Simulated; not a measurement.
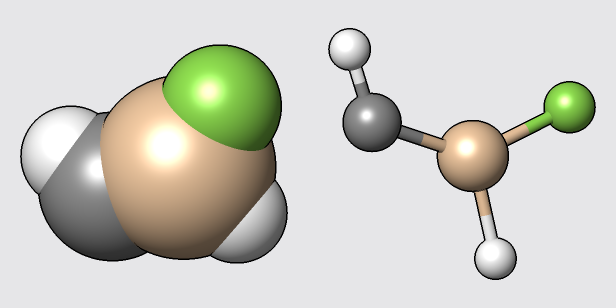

Figure made from data computed with an electronic-structure code.

Two views of one molecule. Colours: carbon grey, silicon light orange, fluorine green, hydrogen white.

The species has charge −1 and is a spin singlet.

What does the picture show?

It has 5 atoms: 1 carbon, 2 hydrogen, 1 fluorine and 1 silicon (CH2FSi(-)). The point group is Cs. All atoms lie on one plane. Coordination: 1 C bent; 1 Si trigonal planar.

Run time: the PBE0-D4/def2-TZVPD run behind this (5 atoms in its input) needed 19 s of wall time on 2 threads of Arm Neoverse V1. The host was shared with other jobs. The program was a development build.
